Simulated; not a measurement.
## Electronic structure of C3H12OSi2 in real space

The calculation's input:

```
crystal:
  periodic: [false, false, false]
  atoms:
    - { symbol: C, position_ang: [-1.8251, -1.9222, 1.0808] }
    - { symbol: Si, position_ang: [-0.6412, -0.4982, 1.1075] }
    - { symbol: C, position_ang: [0.2163, -0.3498, -0.6134] }
    - { symbol: O, position_ang: [0.8549, -1.5887, -1.0972] }
    - { symbol: C, position_ang: [1.4242, 0.6421, -0.66] }
    - { symbol: Si, position_ang: [1.0038, 2.4858, -0.676] }
    - { symbol: H, position_ang: [-2.375, -1.9548, 2.0278] }
    - { symbol: H, position_ang: [-1.3469, -2.82, 0.8683] }
    - { symbol: H, position_ang: [-2.6155, -1.6978, 0.3273] }
    - { symbol: H, position_ang: [-1.3324, 0.7843, 1.4232] }
    - { symbol: H, position_ang: [0.356, -0.7394, 2.1974] }
    - { symbol: H, position_ang: [1.78518, -1.3674, -1.35353] }
    - { symbol: H, position_ang: [-0.0144, -2.176, -1.2728] }
    - { symbol: H, position_ang: [1.9841, 0.4637, -1.5317] }
    - { symbol: H, position_ang: [2.11, 0.4362, 0.1929] }
    - { symbol: H, position_ang: [2.2395, 3.3137, -0.8519] }
    - { symbol: H, position_ang: [0.3791, 2.9045, 0.6021] }
    - { symbol: H, position_ang: [0.0447, 2.7675, -1.7674] }
basis:
  gaussian: { orbitals: "6-31G*" }
hamiltonian:
  xc: pbe
  dispersion: d4
relax:
  f_tol: 0.02
  max_steps: 50
output:
  orbitals: {}
```

Launched as:

```sh
dft run input.yaml --threads 2 --pin off --max-ram 3072MiB --backend cpu --events-out ev --progress --plain --runs-dir out
```

The fields are those of the relaxed geometry.

These are results of an electronic-structure code, RKS PBE-D4/6-31G*, not measurements.

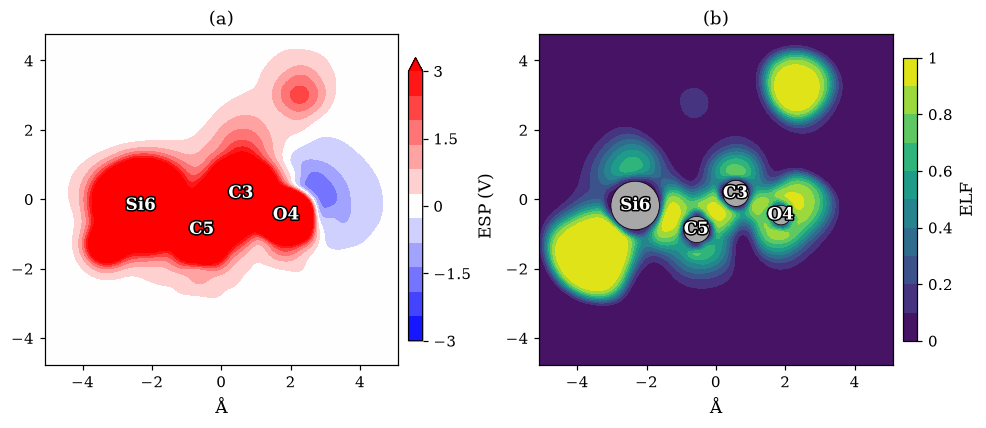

Figure 1. (a) molecular electrostatic potential; (b) electron localisation function on the plane of atoms C3, C5 and Si6. Grey discs cover the atomic cores in the ELF map.

Q: Read the bonding off the picture.

A: Atoms in the plane: C, O and Si.
C–O (1.44 Å): the ELF peaks at about 0.85 between the atoms: a polar covalent bond.
C–C (1.54 Å): the ELF peaks at about 0.95 between the atoms; a shared electron pair.
C–Si (1.91 Å): the ELF peaks at about 0.95 between the atoms, as expected for a shared electron pair.
The ELF also peaks beside O4, away from the bonds: lone-pair regions.
In this plane, outside the dense part of the molecule, the potential is most negative (−1.8 V) near O4.

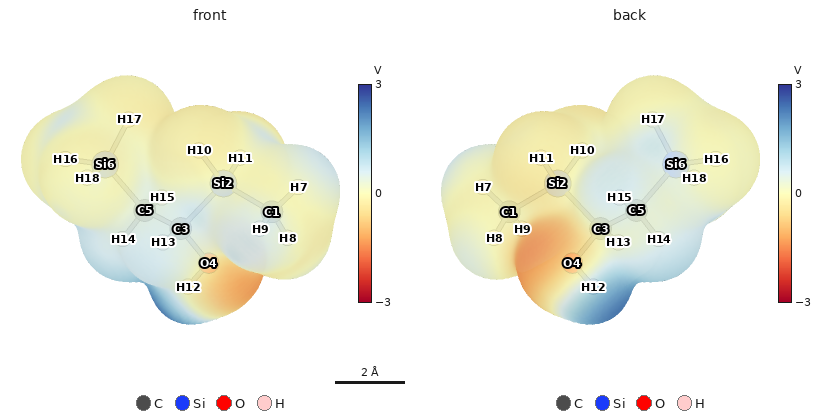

Figure 2. The electrostatic potential painted on the density surface at 0.002 e/bohr³, seen from the front and from behind; red is negative and blue positive.

Q: Where is the surface potential most negative and most positive?

A: The most negative region (about −1.4 V, or −32 kcal/mol for a unit charge) lies over O4, the most positive (about +2.2 V, or +51 kcal/mol for a unit charge) over H12. O4 is a likely acceptor of a hydrogen bond.

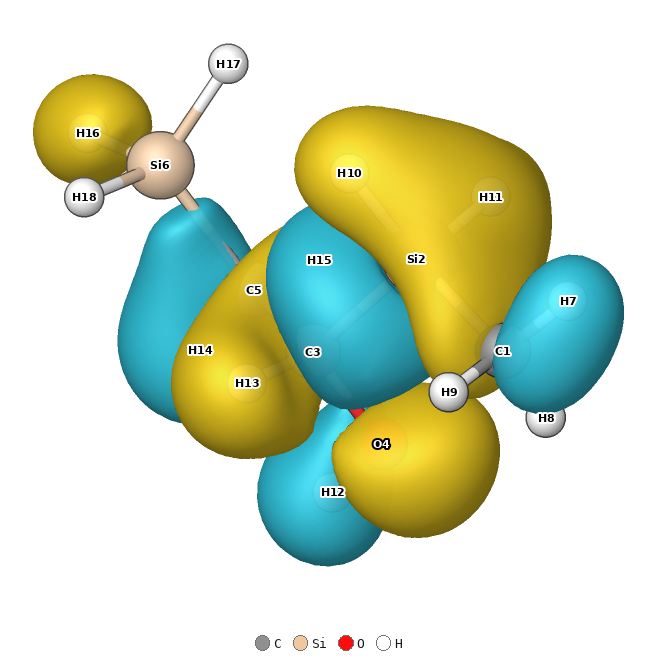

Figure 3. The HOMO−1 at ±0.06 Å⁻³ᐟ² (yellow and cyan are the two phases), seen at an oblique angle.

Q: What is the character of this orbital?

A: It lies mainly on C3 (about 30 %), Si2 (about 20 %), O4 (about 20 %) and C5 (about 10 %). Its energy is −6.66 eV.

Timing: the PBE-D4/6-31G* relaxation behind this (18 atoms in its input) took 1.8 min on 2 threads of Arm Neoverse V2, with a peak memory of 0.19 GiB. The host was shared with other jobs. The program was a development build.
